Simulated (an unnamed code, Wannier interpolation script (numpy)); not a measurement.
## 1 ML V on Pt(111), fcc site, 2 substrate layers: anomalous Hall and Nernst conductivities from Wannier functions

How large a transverse current does the Berry curvature of 1 ML V on Pt(111), fcc site, 2 substrate layers drive, and how does it follow the filling?

Program: the unnamed code. Level of theory: PBE, plane waves, spinors with spin–orbit coupling; Wannier interpolation. Results are calculated unless marked as measured.

## 1. Set-up

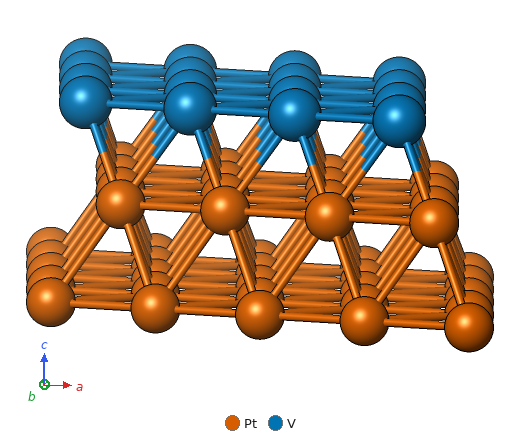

The cell as given, nearly edge on (platinum orange, vanadium blue). 4×4×1 cells are drawn. Some periodic images of atoms are drawn too.

The cell holds 3 atoms: 2 Pt and 1 V. Cell: a = 2.773 Å, b = 2.773 Å, c = 18.471 Å, α = 90.0°, β = 90.0°, γ = 120.0°. pseudomorphic film on a typed substrate lattice, hard-sphere layer spacings, unrelaxed, 14 A of vacuum. Vacuum lies along c.

 

## 2. SCF on spinors

Without spin–orbit coupling the anomalous Hall conductivity of a collinear magnet vanishes, so the run uses two-component states. It also sets the energy scale for the windows of the Wannier step. With the coupling on, the direction of the moments lowers the symmetry and decides which components may be finite. A path through the zone is solved too, as a test for the model.

Starting order: parallel moments, majority spin along (0.00, 0.00, 1.00).

The input, input.yaml:

```yaml
crystal:
  lattice:
    - [2.773131, 0.0, 0.0]
    - [-1.386566, 2.401602, 0.0]
    - [0.0, 0.0, 18.471228]
  atoms:
    - { symbol: Pt, position: [0.0, 0.0, 0.378968], spin: 0.6, spin_axis: [0.0, 0.0, 1.0] }
    - { symbol: Pt, position: [0.666667, 0.333333, 0.50155], spin: 0.6, spin_axis: [0.0, 0.0, 1.0] }
    - { symbol: V, position: [0.333333, 0.666667, 0.621032], spin: 1.5, spin_axis: [0.0, 0.0, 1.0] }
kpoints:
  mp_grid: { grid: [7, 7, 1] }
  band_path:
    path:
      - [0.0, 0.0, 0.0]
      - [0.4999999692, -7.91e-08, 0.0]
      - [0.3333333128, 0.3333332748, 0.0]
      - [0.0, 0.0, 0.0]
    npoints: 15
scf:
  occupations: { method: fermi_dirac, width: 0.05 }
  n_extra_bands: 31
  max_iter: 120
  lower_state_search: "off"
hamiltonian:
  xc: pbe
  pseudopotentials: { kind: nc_fr }
magnetization:
  noncollinear: true
  spin_orbit: true
basis:
  ecutwfc: 800.0
output:
  write_bands: true
  eigenvalues: true
checkpoint:
  write: ck
```

On the command line:

```bash
dft run input.yaml --threads 4 --pin off --max-ram 10240MiB --backend cpu --events-out ev --progress --plain --runs-dir out
```

Numbers of over 12 decimals in the logs are rounded to 6 here.

Log:

```text
Warning: the atoms were moved onto the symmetric positions of the space group found under crystal.symmetry.tolerance 1.0e-5 (fractional; no operation is sought that the atoms, as they stand in a round, miss by more than twice it, and no atom is moved by as much as it), and the run uses the moved positions. Before a round's move an operation carried an atom to 2.77e-6 Å from where it should land, the largest such dist [...]
Warning: basis.ecutwfc = 800 eV is below the records' recommended 1142.878222 eV, and the density's cutoff is lower with it unless basis.ecutrho_ratio is high enough to keep the records' density cutoff: compare with a run at a higher cutoff
scf.n_extra_bands = 31 over 49 filled bands (N_el = 49.0): the run solves 80 bands
Engine: dft, aarch64-unknown-linux-gnu
Pseudopotentials: kind: nc_fr
Pseudopotential: Pt, nc_fr, valence charge 18, recommended cutoff 1142.878222 eV (normal), Pt.nc_fr.paw (PseudoDojo's, or run here from an input of PseudoDojo's: the run reads no file of this project's for it)
Pseudopotential: V, nc_fr, valence charge 13, recommended cutoff 1142.878222 eV (normal), V.nc_fr.paw (PseudoDojo's, or run here from an input of PseudoDojo's: the run reads no file of this project's for it)
Functional definition: PBE
  parameter kappa = 0.804
  parameter beta = 0.066725
  exchange = pbe_x(kappa = kappa, mu = beta*pi^2/3)
  correlation = pbe_c(beta = beta)
Crystal: 3 atoms, lattice volume = 123.018 Å³
Basis set: ecut = 800 eV, 6301 PW (Γ)
Bands: 80, of which v1, the nominal top of the filled ones, is band 49 counted from 1 (48 counted from 0)
Symmetry: 3 space group operations + 3 with time reversal
Magnetic group: BNS 156.51 (UNI 1281), of the structure as read, at distance tolerance 5.0e-5 Å
k-points: 12 of 49 (time reversal used)
Projection manifold: j_resolved (fully-relativistic pseudo-atomic orbitals)
Non-local potential: Pt, projectors of the file, l = 0: 2, l = 1: 4, l = 2: 4, l = 3: 4
Non-local potential: V, projectors of the file, l = 0: 2, l = 1: 4, l = 2: 4
Initial density: superposition of atomic densities (neutral atoms: chi_scale 0, normalization atom)
Starting moments: Σ|m| = 2.7 μB on 3 of 3 sites
Initial wavefunctions: pseudopotential atomic-orbital guess
Functional: x = pbe(κ = 0.804, μ = 0.219515), c = pbe(β = 0.066725)
SCF iter   1: F=—  HF=-9130.483708 eV  |F-HF|=—  |Δ(HF+E_count)|=         —  Δρ=1.73e-1  dr2=2.81e2  dr2_m=4.14e-1  ethr=3.10e-3  |M|=1.52e0 ∫|m|=1.56e0 μB  |m|>n=1.2e-1 m-floor=1.2e-1 τ_xc=0.0e0 mc-row=1.2e-1  β_m=0.30  ⟨swp⟩=12.2  Hψ=6809  notcnv=0  defer=152
preconditioner: auto → none  [metal: Δε(μ)=0.017 eV  Ē_g=10.033 eV  σ=0.050 eV  W_gap=0.08  n_scr=12 (ndim 8)  ℏωp=16.7 eV  f_vac=0.549  D(μ)=6.43/eV (n_scr^D=72)  sad-step TF]
SCF iter   2: F=—  HF=-9129.029151 eV  |F-HF|=—  |Δ(HF+E_count)|=    1.45e0  Δρ=1.26e-1  dr2=8.59e1  dr2_m=9.59e-1  ethr=3.10e-3  |M|=8.64e-1 ∫|m|=8.72e-1 μB  |m|>n=9.5e-2 m-floor=9.6e-2 τ_xc=2.1e-3 mc-row=9.6e-2 uncertified=4  β_m=0.30  ⟨swp⟩=3.9  Hψ=2348  notcnv=0  defer=214
SCF iter   3: F=—  HF=-9126.301120 eV  |F-HF|=—  |Δ(HF+E_count)|=    2.73e0  Δρ=6.37e-2  dr2=3.23e1  dr2_m=2.30e-1  ethr=3.10e-3  |M|=1.30e0 ∫|m|=1.32e0 μB  |m|>n=9.5e-2 m-floor=9.6e-2 τ_xc=1.4e-3 mc-row=9.6e-2 uncertified=4  β_m=0.30  ⟨swp⟩=3.8  Hψ=1870  notcnv=0  defer=242
SCF iter   4: F=—  HF=-9128.462962 eV  |F-HF|=—  |Δ(HF+E_count)|=    2.16e0  Δρ=1.23e-1  dr2=2.04e2  dr2_m=1.14e-1  ethr=3.10e-3  |M|=9.43e-1 ∫|m|=9.88e-1 μB  |m|>n=9.1e-2 m-floor=9.1e-2 τ_xc=1.5e-3 mc-row=9.1e-2 uncertified=1  β_m=0.30  ⟨swp⟩=3.3  Hψ=1666  notcnv=0  defer=250
SCF iter   5: F=—  HF=-9125.551944 eV  |F-HF|=—  |Δ(HF+E_count)|=    2.91e0  Δρ=2.24e-2  dr2=1.66e0  dr2_m=9.64e-2  ethr=3.10e-3  |M|=8.49e-1 ∫|m|=9.66e-1 μB  |m|>n=7.9e-2 m-floor=8.0e-2 τ_xc=1.8e-3 mc-row=8.0e-2 uncertified=29  β_m=0.30  ⟨swp⟩=3.0  Hψ=1582  notcnv=0  defer=228
SCF iter   6: F=—  HF=-9125.451810 eV  |F-HF|=—  |Δ(HF+E_count)|=   1.00e-1  Δρ=1.54e-2  dr2=1.08e-1  dr2_m=6.67e-2  ethr=3.10e-3  |M|=7.87e-1 ∫|m|=9.14e-1 μB  |m|>n=6.5e-2 m-floor=6.7e-2 τ_xc=2.1e-3 mc-row=6.7e-2 uncertified=57  β_m=0.30  ⟨swp⟩=1.1  Hψ=1105  notcnv=0  defer=228
SCF iter   7: F=—  HF=-9125.489874 eV  |F-HF|=—  |Δ(HF+E_count)|=   3.81e-2  Δρ=1.49e-2  dr2=2.18e0  dr2_m=2.16e-2  ethr=2.20e-4  |M|=9.51e-1 ∫|m|=1.05e0 μB  |m|>n=1.9e-2 m-floor=2.0e-2 τ_xc=2.3e-3 mc-row=2.0e-2 uncertified=289  β_m=0.30  ⟨swp⟩=3.2  Hψ=1321  notcnv=0  defer=234
SCF iter   8: F=—  HF=-9125.477189 eV  |F-HF|=—  |Δ(HF+E_count)|=   1.27e-2  Δρ=1.27e-2  dr2=1.82e0  dr2_m=4.56e-2  ethr=2.20e-4  |M|=6.31e-1 ∫|m|=8.23e-1 μB  |m|>n=3.0e-3 m-floor=3.7e-3 τ_xc=2.5e-3 mc-row=3.7e-3 uncertified=735  β_m=0.30  ⟨swp⟩=2.2  Hψ=1232  notcnv=0  defer=235
SCF iter   9: F=—  HF=-9125.454386 eV  |F-HF|=—  |Δ(HF+E_count)|=   2.28e-2  Δρ=7.43e-3  dr2=6.32e-3  dr2_m=1.56e-2  ethr=2.20e-4  |M|=7.22e-1 ∫|m|=8.74e-1 μB  |m|>n=2.6e-3 m-floor=2.6e-3 τ_xc=2.5e-3 mc-row=2.6e-3 uncertified=354  β_m=0.30  ⟨swp⟩=2.1  Hψ=806  notcnv=0  defer=235
SCF iter  10: F=—  HF=-9125.457527 eV  |F-HF|=—  |Δ(HF+E_count)|=   3.14e-3  Δρ=6.21e-3  dr2=5.24e-3  dr2_m=1.09e-2  ethr=1.29e-5  |M|=7.00e-1 ∫|m|=8.57e-1 μB  |m|>n=0.0e0 m-floor=0.0e0 τ_xc=2.7e-3 mc-row=0.0e0 uncertified=2894  β_m=0.30  ⟨swp⟩=2.2  Hψ=1311  notcnv=0  defer=235
[...]
spin-set hold released at iteration 10 (site moments contracting): the magnetisation degrees of freedom join the quasi-Newton model from the next iteration; the mixer history was flushed
[...]
SCF iter  27: F=—  HF=-9125.471323 eV  |F-HF|=—  |Δ(HF+E_count)|=   4.67e-6  Δρ=8.25e-5  dr2=4.81e-5  dr2_m=5.47e-7  ethr=2.98e-8  |M|=3.38e-1 ∫|m|=4.18e-1 μB  |m|>n=0.0e0 m-floor=0.0e0 τ_xc=1.3e-3 mc-row=0.0e0 uncertified=45  β_m=0.26  ⟨swp⟩=2.6  Hψ=969  notcnv=0  defer=239  recentre
SCF iter  28: F=—  HF=-9125.471321 eV  |F-HF|=—  |Δ(HF+E_count)|=   2.00e-6  Δρ=5.27e-5  dr2=2.30e-6  dr2_m=8.04e-7  ethr=2.98e-8  |M|=3.36e-1 ∫|m|=4.16e-1 μB  |m|>n=0.0e0 m-floor=0.0e0 τ_xc=1.3e-3 mc-row=0.0e0 uncertified=45  β_m=0.35  ⟨swp⟩=2.0  Hψ=964  notcnv=0  defer=239
SCF iter  29: F=—  HF=-9125.471321 eV  |F-HF|=—  |Δ(HF+E_count)|=   6.29e-7  Δρ=1.59e-5  dr2=9.59e-7  dr2_m=7.70e-8  ethr=4.68e-9  |M|=3.37e-1 ∫|m|=4.17e-1 μB  |m|>n=0.0e0 m-floor=0.0e0 τ_xc=1.3e-3 mc-row=0.0e0 uncertified=61  β_m=0.32  ⟨swp⟩=2.2  Hψ=965  notcnv=0  defer=239
SCF iter  30: F=—  HF=-9125.471321 eV  |F-HF|=—  |Δ(HF+E_count)|=   3.60e-8  Δρ=8.86e-6  dr2=4.49e-7  dr2_m=2.54e-8  ethr=1.96e-9  |M|=3.37e-1 ∫|m|=4.17e-1 μB  |m|>n=0.0e0 m-floor=0.0e0 τ_xc=1.3e-3 mc-row=0.0e0 uncertified=51  β_m=0.32  ⟨swp⟩=1.5  Hψ=800  notcnv=0  defer=239
SCF iter  31: F=—  HF=-9125.471321 eV  |F-HF|=—  |Δ(HF+E_count)|=   2.15e-8  Δρ=6.27e-6  dr2=1.47e-7  dr2_m=1.28e-8  ethr=9.16e-10  |M|=3.37e-1 ∫|m|=4.17e-1 μB  |m|>n=0.0e0 m-floor=0.0e0 τ_xc=1.3e-3 mc-row=0.0e0 uncertified=45  β_m=0.56  ⟨swp⟩=1.8  Hψ=802  notcnv=0  defer=239
iter 32 did not close the SCF: its close was put off for a magnetic moment that had not settled (scf_convergence_deferred on its scf_iter line)
SCF iter  32: F=-9125.471321 eV  HF=-9125.471321 eV  |F-HF|=2.08e-9  |Δ(HF+E_count)|=   2.09e-8  Δρ=2.47e-6  dr2=3.97e-9  dr2_m=2.05e-9  ethr=2.04e-10  |M|=3.37e-1 ∫|m|=4.17e-1 μB  |m|>n=0.0e0 m-floor=0.0e0 τ_xc=1.3e-3 mc-row=0.0e0 uncertified=51  β_m=0.60  ⟨swp⟩=17.0  Hψ=5272  notcnv=0
iter 33 did not close the SCF: its close was put off for a magnetic moment that had not settled (scf_convergence_deferred on its scf_iter line)
SCF iter  33: F=-9125.471321 eV  HF=-9125.471321 eV  |F-HF|=3.12e-9  |Δ(HF+E_count)|=   3.65e-9  Δρ=9.46e-7  dr2=3.74e-9  dr2_m=2.99e-10  ethr=8.10e-12  |M|=3.37e-1 ∫|m|=4.17e-1 μB  |m|>n=0.0e0 m-floor=0.0e0 τ_xc=1.3e-3 mc-row=0.0e0 uncertified=51  β_m=0.48  ⟨swp⟩=4.0  Hψ=3359  notcnv=0
SCF iter  34: F=-9125.471321 eV  HF=-9125.471321 eV  |F-HF|=8.08e-10  |Δ(HF+E_count)|=  9.46e-11  Δρ=4.90e-7  dr2=9.04e-10  dr2_m=6.73e-11  ethr=7.63e-12  |M|=3.37e-1 ∫|m|=4.17e-1 μB  |m|>n=0.0e0 m-floor=0.0e0 τ_xc=1.3e-3 mc-row=0.0e0 uncertified=51  ⟨swp⟩=3.2  Hψ=2699  notcnv=0
SCF 1 converged in 34 iterations: F = -9125.471321 eV  dr2 = 9.04e-10
NSCF: frozen V_eff on 46 k-points
SCF converged after 34 iterations
Magnetization: |M| = 0.3372 μB,  M = (+0.0000, +0.0000, +0.3372) μB
Absolute magnetization: 0.4172 μB (∫|m|)
  site 0: m = (+0.0000, +0.0000, -0.0076) μB, |m| = 0.0076 μB  (R = 1.14 Å)
  site 1: m = (+0.0000, +0.0000, -0.0188) μB, |m| = 0.0188 μB  (R = 1.12 Å)
  site 2: m = (+0.0000, +0.0000, +0.2497) μB, |m| = 0.2497 μB  (R = 1.12 Å)
Free energy (F): -9125.471321 eV
Harris-Foulkes:  -9125.471321 eV  (|F-HF|=8.08e-10)
Internal energy: -9125.444823 eV  (E = F + TS)
E sigma→0 (E₀):  -9125.458072 eV
Entropy (-TS):   -0.026498 eV (-8.833 meV/atom)
Fermi energy:    4.417796 eV
--- Per-component energies (eV) ---
  E_band       = -1254.368229
  E_kinetic    = 2857.163865
  E_local      = -49421.737538  (includes V_loc(G=0)·N_el)
  E_nonlocal   = 440.621924
  E_hartree    = 23053.724749
  E_xc         = -1605.748231
  E_vxc        = -1237.865562  (∫ρ·V_xc dr)
  E_ewald      = 15550.530408
  E_smearing   = -0.026498  (= −TS)
  E_closure    = -0.000000  (closes the sum)
  Σ components = -9125.471321   (vs F -9125.471321, Δ=0.00e0)
--- Band table (eV; the first three rows and the last of 12) ---
  k-point 0: bands = [... 45 lower, 2.9649, 3.7435, 3.7831, 4.0198, 4.2854, 4.2949, 4.3245, 4.8704, ... 27 higher]
  k-point 1: bands = [... 45 lower, 3.0751, 3.3807, 3.5215, 4.0549, 4.0659, 4.1711, 4.5496, 4.6059, ... 27 higher]
  k-point 2: bands = [... 45 lower, 3.4920, 3.5894, 3.7499, 4.0259, 4.1091, 4.1779, 4.3741, 5.0211, ... 27 higher]
  k-point 11: bands = [... 45 lower, 4.0291, 4.1708, 4.3070, 4.9111, 5.0810, 5.1365, 5.3241, 5.7371, ... 27 higher]
```

The job ended after 2 min (4 threads of Arm Neoverse V1, shared host; peak memory 1.9 GiB).

In the SCF lines HF is the Harris–Foulkes energy and dr2 the Hartree energy of the density residual, in eV; the loop may stop once dr2 is under the threshold and the program's other checks hold. Hψ counts applications of the Hamiltonian.

Numbers from this step:

```
Fermi energy  : 4.418 eV
magnetization : 0.3372 μB
```

Spin moment about the atom, smooth weight 0.5 Å wide by atom:

```csv
atom,x (μB),y (μB),z (μB),size
Pt1,0.000,0.000,-0.007,0.007
Pt2,0.000,0.000,-0.015,0.015
V3,0.000,0.000,0.239,0.239
```

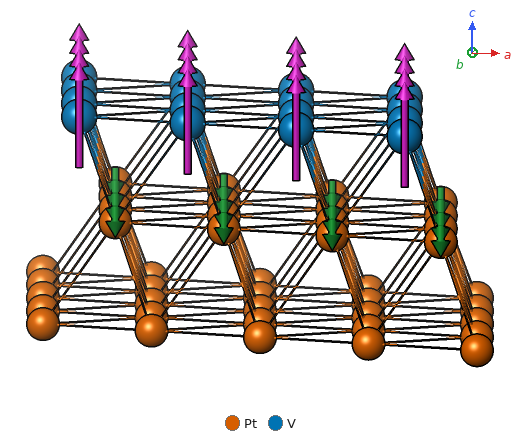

Spin moment about the atom, smooth weight 0.5 Å wide as arrows, the longest 0.239 μB. Each arrow also spans its atom, so small moments look longer than they are. The two directions have two colours. 4×4×1 cells are drawn. Some periodic images of atoms are drawn too.

The largest moment ends at 0.24 μB, far under the largest typed one.

The cutoff lies under the one recommended for these potentials, to save time; total energies need not be converged at it.

## 3. Overlaps and projections

Hall sums need up to millions of k-points, far too many to solve directly. Wannier functions carry the Hamiltonian from a coarse mesh to any point. States in the frozen window are kept exactly on the mesh, and the wide outer window gives the s and p orbitals states to project on.

Trial orbitals: Pt 6s, Pt 6p, Pt 5d, V 4s, V 4p and V 3d (54 spinor functions). The windows are counted from the Fermi energy of the run before: outer to 38.0 eV above it, frozen to 2.0 eV.

input.yaml, the sections that differ from step 2:

```yaml
kpoints:
  mp_grid: { grid: [7, 7, 1] }
checkpoint:
  read: ck
  post_process_only: true
output:
  wannier:
    kmesh: [5, 5, 1]
    projections:
      - { species: Pt, l: s, shell: 6 }
      - { species: Pt, l: p, shell: 6 }
      - { species: Pt, l: d, shell: 5 }
      - { species: V, l: s, shell: 4 }
      - { species: V, l: p, shell: 4 }
      - { species: V, l: d, shell: 3 }
    seedname: w
    disentanglement: { window: [-4.88, 42.42], frozen_window: [-4.88, 6.42] }
# crystal, scf, hamiltonian, magnetization, basis: as in step 2
```

Log:

```text
[...]
Pt: the file doesn't list 6p, so it is added from the neutral free atom
V: the file doesn't list 4p, so it is added from the neutral free atom
[...]
Crystal: 3 atoms, lattice volume = 123.018 Å³
Basis set: ecut = 800 eV, 6301 PW (Γ)
Bands: 80, of which v1, the nominal top of the filled ones, is band 49 counted from 1 (48 counted from 0)
Symmetry: 3 space group operations + 3 with time reversal
[...]
k-points: 12 of 49 (time reversal used)
Projection manifold: j_resolved (fully-relativistic pseudo-atomic orbitals)
[...]
Stability of the state it starts from, as read at its close in the noncollinear treatment: not read negative (Ritz values of 1 − χ₀K, real part plus size of imaginary part, from 0.38 to 0.40, by its mixing steps under the symmetry group of the SCF that read it)
Starting moments: Σ|m| = 2.7 μB on 3 of 3 sites; this step starts from the density that it was given
[...]
NSCF: frozen V_eff on 12 k-points
SCF 1: post-processed at a frozen density
[...]
the Wannier pass solved 9 of the 25 points of its mesh, and has the states at the others by symmetry: states obtained by the crystal's operations at points that were solved too leave a residual of 3.66e-13 eV (read by the count's bands and the next), within 1.11e-5 eV
[...]
post-processed at a frozen density (a non-self-consistent diagonalisation pass)
Frozen density: held to its close (this run's Kohn–Sham map moves it by 1.006 times the closing residual that it is held to, a close tighter than 2.5e-8 e/Å³ being held as that figure; up to 4 times is held)
Magnetization: |M| = 0.3372 μB,  M = (+0.0000, +0.0000, +0.3372) μB
Absolute magnetization: 0.4172 μB (∫|m|)
  site 0: m = (+0.0000, +0.0000, -0.0076) μB, |m| = 0.0076 μB  (R = 1.14 Å)
  site 1: m = (+0.0000, -0.0000, -0.0188) μB, |m| = 0.0188 μB  (R = 1.12 Å)
  site 2: m = (+0.0000, +0.0000, +0.2497) μB, |m| = 0.2497 μB  (R = 1.12 Å)
Free energy (F): -9125.471321 eV
[...]
Internal energy: -9125.444823 eV  (E = F + TS)
E sigma→0 (E₀):  -9125.458072 eV
Entropy (-TS):   -0.026498 eV (-8.833 meV/atom)
Fermi energy:    4.417796 eV
[...]
--- Band table (eV; the first three rows and the last of 12) ---
  k-point 0: bands = [... 45 lower, 2.9649, 3.7435, 3.7831, 4.0198, 4.2854, 4.2949, 4.3245, 4.8704, ... 27 higher]
  k-point 1: bands = [... 45 lower, 3.0751, 3.3807, 3.5215, 4.0549, 4.0659, 4.1711, 4.5496, 4.6059, ... 27 higher]
  k-point 2: bands = [... 45 lower, 3.4920, 3.5894, 3.7499, 4.0259, 4.1091, 4.1779, 4.3741, 5.0211, ... 27 higher]
  k-point 11: bands = [... 45 lower, 4.0291, 4.1708, 4.3070, 4.9111, 5.0810, 5.1365, 5.3241, 5.7371, ... 27 higher]
```

Wall time 7.5 min (4 threads); peak memory 4.7 GiB; 29 min of CPU time.

The run wrote the overlaps, projections and energies for the next step.

(Continued in part 2 of 2.)

[Logs and program files are shortened in this print: banners, set-up blocks, solver, clock and traceback lines can be left out without a mark of their own.]

[Logs are printed without paths, hosts, clocks, repeated set-up lines and the standing remarks that a program may print on its own settings, such as how far it seeks lower states.]

[Hosts, paths, dates, database ids (printed as entryN), source tags and the programs' standing remarks are cut or masked in the printed files.]

[Where a cell is said to come from a database of computed structures, the database is the Materials Project.]

[Lattice constants of own cells that a recipe calls measured were typed without a cited source.]
